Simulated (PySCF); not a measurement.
```yaml
atoms:
  - { symbol: B, position_ang: [-0.7929, 0.9472, 0.9301] }
  - { symbol: C, position_ang: [-0.5196, 0.4005, -0.5257] }
  - { symbol: B, position_ang: [-1.9412, 0.4024, -1.1844] }
  - { symbol: C, position_ang: [0.1923, -0.9596, -0.5434] }
  - { symbol: C, position_ang: [1.5288, -0.9464, 0.1352] }
  - { symbol: C, position_ang: [1.9504, -0.0293, 0.9834] }
  - { symbol: H, position_ang: [-0.8397, 2.1002, 1.1273] }
  - { symbol: H, position_ang: [-1.0494, 0.2024, 1.7957] }
  - { symbol: H, position_ang: [0.1058, 1.1314, -1.0482] }
  - { symbol: H, position_ang: [-2.5460, -0.5929, -1.2986] }
  - { symbol: H, position_ang: [-2.4122, 1.4076, -1.5523] }
  - { symbol: H, position_ang: [0.3320, -1.2927, -1.5767] }
  - { symbol: H, position_ang: [-0.4310, -1.7108, -0.0497] }
  - { symbol: H, position_ang: [2.1671, -1.7874, -0.1092] }
  - { symbol: H, position_ang: [1.3317, 0.8172, 1.2505] }
  - { symbol: H, position_ang: [2.9162, -0.0809, 1.4570] }
```

Geometry: GFN2-xTB.

These are results of CAM-B3LYP/def2-SVPD, SCF density, gas phase (PySCF 2.14.0), not measurements.

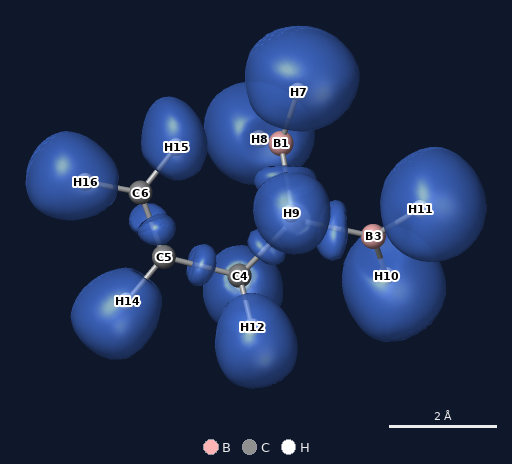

C4H10B2 (SMILES BC(B)CC=C). Isosurface of the electron localisation function at 0.85 (blue), seen across its widest extent. Core shells and regions of very low density are left out.

Q: Describe the localisation domains.

A: The ELF exceeds this value in two regions between bonded B–C atoms (shared pairs), three regions between bonded C–C atoms (shared pairs) and ten regions around hydrogen nuclei. Along the contacts the grid gives the following. C–C (1.32 Å): the ELF peaks at about 0.95 between the atoms (a multiple bond). C–B (1.57 Å): the ELF peaks at about 0.95 between the atoms: localised, covalent bonding.

Time and hardware: a run of the TDDFT CAM-B3LYP/def2-SVPD calculation behind this (16 atoms in its input) needed 20 s of wall time on one thread of AMD EPYC 9R45, with a peak memory of 0.91 GiB. The host was shared with other jobs.
